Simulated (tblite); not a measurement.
# One shape, several levels: doublet [SiN2H6]+

We compute a comparison of 3 runs (IPEA1-xTB, GFN2-xTB, GFN1-xTB) of doublet [SiN2H6]+. 

The calculation is run with tblite 0.8.0.

15 further runs of the same task are left out: 15 set aside as unsound or not needed.

## Step 1: The molecule

[SiN2H6]+ has 9 atoms, charge +1, and is taken as a doublet. As SMILES of the parent species, `N[SiH2]N`. Geometry: relaxed at GFN2-xTB. This is one conformer, not always the lowest. That shape belongs to the parent species and isn't relaxed for this state.

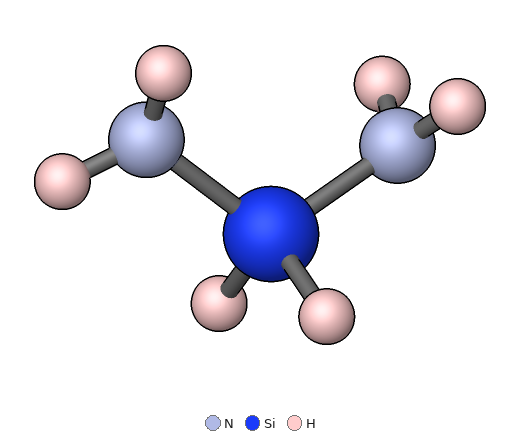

The structure, seen from a chosen angle (nitrogen light blue, silicon blue, hydrogen pink).

## Step 2: Energy and forces at IPEA1-xTB (run 1)

Input file start.xyz:

```xyz
9

N     -0.821910     0.128080    -1.167310
Si     0.392230     0.471720     0.020290
N      0.303340    -0.590930     1.372060
H     -0.884810    -0.805890    -1.542250
H     -0.965560     0.793310    -1.909250
H      0.072150     1.815780     0.490800
H      1.775360     0.330140    -0.451660
H      0.687750    -1.517970     1.295650
H     -0.558550    -0.624220     1.891660
```

Input file calc.py:

```python
import json
import numpy as np
from ase.io import read
from tblite.ase import TBLite
from ase.units import Debye

atoms = read("start.xyz")
start = atoms.get_positions()

atoms.calc = TBLite(
    method="IPEA1-xTB",
    charge=1,
    multiplicity=2,
    accuracy=0.1,
    spin_polarization=1.0,
    verbosity=0,
)
print(f"Potential energy: {atoms.get_potential_energy():.6f} eV")
print(f"Dipole: {np.linalg.norm(atoms.get_dipole_moment()) / Debye:.4f} D")
for a, q in zip(atoms, atoms.get_charges()):
    print(f"{a.symbol}{a.index + 1} {q:+.4f}")
print("Forces (eV/angstrom):")
for a, F in zip(atoms, atoms.get_forces()):
    print(f"{a.symbol:<2} {F[0]:11.6f} {F[1]:11.6f} {F[2]:11.6f}")
json.dump(dict(energy=atoms.get_potential_energy(), forces=atoms.get_forces().tolist(), dipole=atoms.get_dipole_moment().tolist(), charges=atoms.get_charges().tolist(),
               symbols=atoms.get_chemical_symbols(), start=start.tolist(), final=atoms.positions.tolist()), open("results.json", "w"))
```

On the command line:

```sh
$ python calc.py
```

Log:

```text
Potential energy: -339.579756 eV
Dipole: 1.8084 D
N1 -0.2460
Si2 +0.3909
N3 -0.2587
H4 +0.2401
H5 +0.2425
H6 +0.0526
H7 +0.1026
H8 +0.2388
H9 +0.2372
Forces (eV/angstrom):
N     2.527834    0.199903    0.475304
Si    0.080810    0.698441    0.711244
N    -0.356647    0.701763   -1.540061
H    -0.801283   -0.567887   -0.261719
H    -0.970488    0.345632   -0.514814
H     0.300839   -0.491729   -0.130092
H    -0.770671    0.094317   -0.216024
H     0.489657   -0.691397    0.723788
H    -0.500050   -0.289044    0.752374
```

Run time: 1.1 s. Hardware: 1 thread of Intel Xeon at 2.70GHz, shared host.

## Step 3: Energy and forces at GFN2-xTB (run 2)

start.xyz is that of step 2.

Input file script.py:

```python
import json
import numpy as np
from tblite.interface import Calculator
from tblite.interface import symbols_to_numbers

symbols = list(map(str, np.loadtxt("start.xyz", skiprows=2, usecols=0, dtype=str, ndmin=1)))
numbers = np.array(symbols_to_numbers(symbols))
positions = np.loadtxt("start.xyz", skiprows=2, usecols=(1, 2, 3), ndmin=2) / 0.52917721

tb = Calculator("GFN2-xTB", numbers, positions, charge=1, uhf=1)
tb.set("accuracy", 0.1)
tb.add("spin-polarization", 1.0)
sp = tb.singlepoint()

print(f"Total energy: {sp.get('energy') * 2625.4996:.8f} kJ/mol")
eps = np.atleast_2d(sp.get("orbital-energies")) * 27.211386
occ = np.atleast_2d(sp.get("orbital-occupations"))
filled = occ.sum(axis=0) if eps.shape[0] == 1 else occ[0]
homo = np.nonzero(filled > 0.5)[0].max()
print(f"HOMO {eps[0, homo]:.4f} eV")
if homo + 1 < eps.shape[1]:
    print(f"LUMO {eps[0, homo + 1]:.4f} eV, gap {eps[0, homo + 1] - eps[0, homo]:.4f} eV")
mu = sp.get("dipole") * 2.541746
print(f"|mu|: {np.linalg.norm(mu):.4f} D, components " + " ".join(f"{c:.4f}" for c in mu))
q = sp.get("charges")
g = sp.get("gradient")
print("atom     charge      dE/dx        dE/dy        dE/dz   (Eh/bohr)")
for i, s in enumerate(symbols):
    print(f"{s:<2}{i + 1:<3} {q[i]:9.4f} {g[i, 0]:12.7f} {g[i, 1]:12.7f} {g[i, 2]:12.7f}")
print(f"gradient norm {np.linalg.norm(g):.6f} Eh/bohr")
out = {k: np.asarray(sp.get(k)).tolist() for k in ("energy", "gradient", "charges", "dipole", "orbital-energies", "orbital-occupations")}
out.update(symbols=symbols, positions=(positions * 0.529177210903).tolist())
json.dump(out, open("results.json", "w"))
```

On the command line:

```sh
$ python script.py
```

Log:

```text
------------------------------------------------------------
  cycle        total energy    energy error   density error
------------------------------------------------------------
      1     -9.837879287337  -9.9646847E+00   2.0919202E-01
      2     -10.03910348925  -2.0122420E-01   1.3391558E-01
      3     -10.10857930731  -6.9475818E-02   1.0016789E-01
      4     -10.14158602584  -3.3006719E-02   7.1598571E-02
      5     -10.12209513760   1.9490888E-02   8.2629613E-02
      6     -10.14473893319  -2.2643796E-02   5.5170432E-02
      7     -10.15866768351  -1.3928750E-02   3.5860774E-02
      8     -10.16479444338  -6.1267599E-03   7.2697454E-03
      9     -10.16456253579   2.3190758E-04   8.8104147E-03
     10     -10.16436329403   1.9924176E-04   1.1072721E-02
     11     -10.16468191281  -3.1861878E-04   7.7991443E-03
     12     -10.16504253163  -3.6061881E-04   1.1022446E-03
     13     -10.16504675848  -4.2268562E-06   4.9426461E-04
     14     -10.16504574200   1.0164771E-06   6.0254470E-04
     15     -10.16504701787  -1.2758684E-06   2.5298662E-04
     16     -10.16504715306  -1.3518657E-07   1.3341432E-04
     17     -10.16504723712  -8.4059616E-08   5.5808100E-05
     18     -10.16504723534   1.7790409E-09   5.7515741E-05
     19     -10.16504725236  -1.7022526E-08   7.5284919E-06
     20     -10.16504725263  -2.6372327E-10   2.6032292E-06
     21     -10.16504725265  -1.8870239E-11   1.9613111E-06
------------------------------------------------------------

 total:                                   0.013 sec
Total energy: -26688.32749580 kJ/mol
HOMO -16.9661 eV
LUMO -10.4049 eV, gap 6.5612 eV
|mu|: 1.4181 D, components 0.6518 -0.0205 -1.2593
atom     charge      dE/dx        dE/dy        dE/dz   (Eh/bohr)
N 1     -0.2978   -0.0222956    0.0006533    0.0028617
Si2      0.5239    0.0084060   -0.0029970   -0.0051181
N 3     -0.3214    0.0041937    0.0014051    0.0087597
H 4      0.2301    0.0087946    0.0044439   -0.0009728
H 5      0.2323    0.0076575   -0.0040793    0.0020302
H 6      0.0715   -0.0013561   -0.0040980   -0.0013887
H 7      0.1051   -0.0036371   -0.0003039    0.0052204
H 8      0.2266   -0.0054919    0.0038985   -0.0064569
H 9      0.2297    0.0037288    0.0010775   -0.0049356
gradient norm 0.032755 Eh/bohr
```

Wall time 0.26 s (1 thread of Intel Xeon at 2.70GHz, shared host).

## Step 4: Energy and forces at GFN1-xTB (run 3)

Input file calc.py:

```python
# GFN1-xTB energy and gradient
import json
import numpy as np
from tblite.interface import Calculator
from tblite.interface import symbols_to_numbers

geometry = """
N     -0.821910     0.128080    -1.167310
Si     0.392230     0.471720     0.020290
N      0.303340    -0.590930     1.372060
H     -0.884810    -0.805890    -1.542250
H     -0.965560     0.793310    -1.909250
H      0.072150     1.815780     0.490800
H      1.775360     0.330140    -0.451660
H      0.687750    -1.517970     1.295650
H     -0.558550    -0.624220     1.891660
"""
lines = [l.split() for l in geometry.strip().splitlines()]
symbols = [l[0] for l in lines]
numbers = np.array(symbols_to_numbers(symbols))
positions = np.array([l[1:4] for l in lines], float) / 0.52917721

calc = Calculator("GFN1-xTB", numbers, positions, charge=1, uhf=1)
calc.set("accuracy", 0.1)
wfn = calc.singlepoint()

print(f"Total energy: {wfn.get('energy'):.8f} Eh")
eps = np.atleast_2d(wfn.get("orbital-energies")) * 27.211386
occ = np.atleast_2d(wfn.get("orbital-occupations"))
filled = occ.sum(axis=0) if eps.shape[0] == 1 else occ[0]
homo = np.nonzero(filled > 0.5)[0].max()
print("  MO   occupation   energy/eV")
for i in range(max(0, homo - 4), min(eps.shape[1], homo + 5)):
    print(f"{i + 1:4d} {filled[i]:10.4f} {eps[0, i]:12.4f}")
mu = wfn.get("dipole") * 2.541746
print(f"Dipole moment: {np.linalg.norm(mu):.4f} D, components " + " ".join(f"{c:.4f}" for c in mu))
q = wfn.get("charges")
g = wfn.get("gradient")
print("atom     charge      dE/dx        dE/dy        dE/dz   (Eh/bohr)")
for i, s in enumerate(symbols):
    print(f"{s:<2}{i + 1:<3} {q[i]:9.4f} {g[i, 0]:12.7f} {g[i, 1]:12.7f} {g[i, 2]:12.7f}")
print(f"gradient norm {np.linalg.norm(g):.6f} Eh/bohr")
out = {k: np.asarray(wfn.get(k)).tolist() for k in ("energy", "gradient", "charges", "dipole", "orbital-energies", "orbital-occupations")}
out.update(symbols=symbols, positions=(positions * 0.529177210903).tolist())
json.dump(out, open("results.json", "w"))
```

On the command line:

```sh
$ python calc.py
```

Log:

```text
------------------------------------------------------------
  cycle        total energy    energy error   density error
------------------------------------------------------------
      1     -10.83103874044  -1.0952601E+01   6.3009705E-01
      2     -10.96763836635  -1.3659963E-01   2.6856572E-01
      3     -10.98016007882  -1.2521712E-02   2.2529746E-01
      4     -11.02258818480  -4.2428106E-02   1.2368335E-01
      5     -11.03313472462  -1.0546540E-02   8.9749194E-02
      6     -11.05233524772  -1.9200523E-02   1.5726650E-02
      7     -11.04969076377   2.6444839E-03   3.1668056E-02
      8     -11.05205966482  -2.3689011E-03   1.2525640E-02
      9     -11.05210482271  -4.5157881E-05   1.1459592E-02
     10     -11.05241501049  -3.1018779E-04   4.7276628E-03
     11     -11.05245249293  -3.7482433E-05   2.9525448E-03
     12     -11.05247317099  -2.0678061E-05   1.1122458E-03
     13     -11.05247656638  -3.3953873E-06   9.7160524E-05
     14     -11.05247658686  -2.0485221E-08   4.4362054E-05
     15     -11.05247659168  -4.8214748E-09   1.0445279E-05
     16     -11.05247659198  -2.9521807E-10   1.8040490E-06
------------------------------------------------------------

 total:                                   0.006 sec
Total energy: -11.05247659 Eh
  MO   occupation   energy/eV
   6     2.0000     -19.5864
   7     2.0000     -18.7959
   8     2.0000     -18.0085
   9     1.9774     -17.7704
  10     1.0226     -17.5756
  11     0.0000     -10.3285
  12     0.0000      -9.8734
  13     0.0000      -8.9555
  14     0.0000      -8.4006
Dipole moment: 2.0917 D, components -0.0634 -1.5415 -1.4123
atom     charge      dE/dx        dE/dy        dE/dz   (Eh/bohr)
N 1     -0.3453   -0.0299615    0.0018147    0.0059548
Si2      0.5059   -0.0060132   -0.0172446   -0.0082019
N 3     -0.3497    0.0081570    0.0015970    0.0096393
H 4      0.2682    0.0115487    0.0045625    0.0025859
H 5      0.2768    0.0140546   -0.0030212    0.0033023
H 6      0.0264   -0.0023705    0.0018224   -0.0003298
H 7      0.0745    0.0059280    0.0002187    0.0064392
H 8      0.2699   -0.0056534    0.0064099   -0.0105808
H 9      0.2733    0.0043103    0.0038406   -0.0088089
gradient norm 0.047532 Eh/bohr
```

Run time: 0.21 s. Hardware: 1 thread of Intel Xeon at 2.70GHz, shared host.

## Step 5: The series

```
run      level  spin polarization  energy (Eh)  largest force (eV/Å)  wall time
  1  IPEA1-xTB                  1   -12.479326                 2.580      1.1 s
  2   GFN2-xTB                  1   -10.165047                 1.156     0.26 s
  3   GFN1-xTB                  –   -11.052477                 1.574     0.21 s
```

## Step 6: What came out

```
                                    quantity         value
                         run 3: total energy  -11.05248 Eh
run 3: HOMO energy (as the program lists it)     -17.58 eV
run 3: LUMO energy (as the program lists it)     -10.33 eV
             run 3: largest force on an atom    1.574 eV/Å
```

**Reading.** Force-field and semi-empirical energies have zeros of their own, so their totals don't compare. All runs together took 1.6 s, the longest 1.1 s.
